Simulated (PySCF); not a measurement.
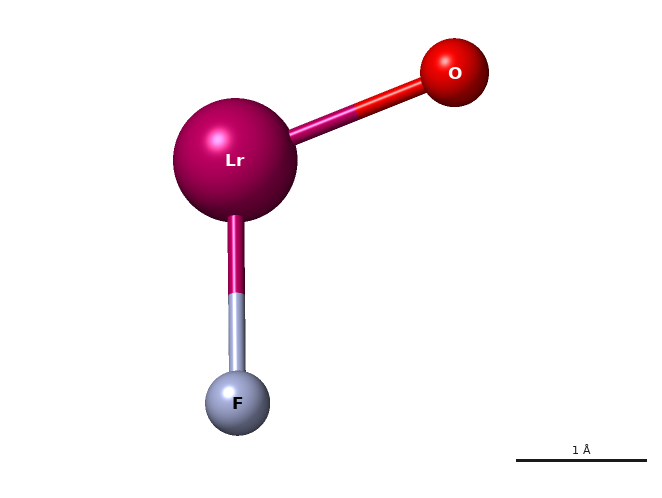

The picture shows a molecular structure as a ball-and-stick model. Every bond is drawn as one stick, whatever its order.

The species is neutral and a spin singlet. The geometry was computed by an optimisation with PBE0/RSC97/def2-SVP with core potentials.

Identify the structure.

The molecule is LrOF. This geometry has Cs symmetry. Coordination: 1 Lr bent.

The search tried a few shapes and spins; others may lie lower.

The run behind this (3 atoms in its input) took 1.7 min of wall time on 4 threads (processor not recorded).
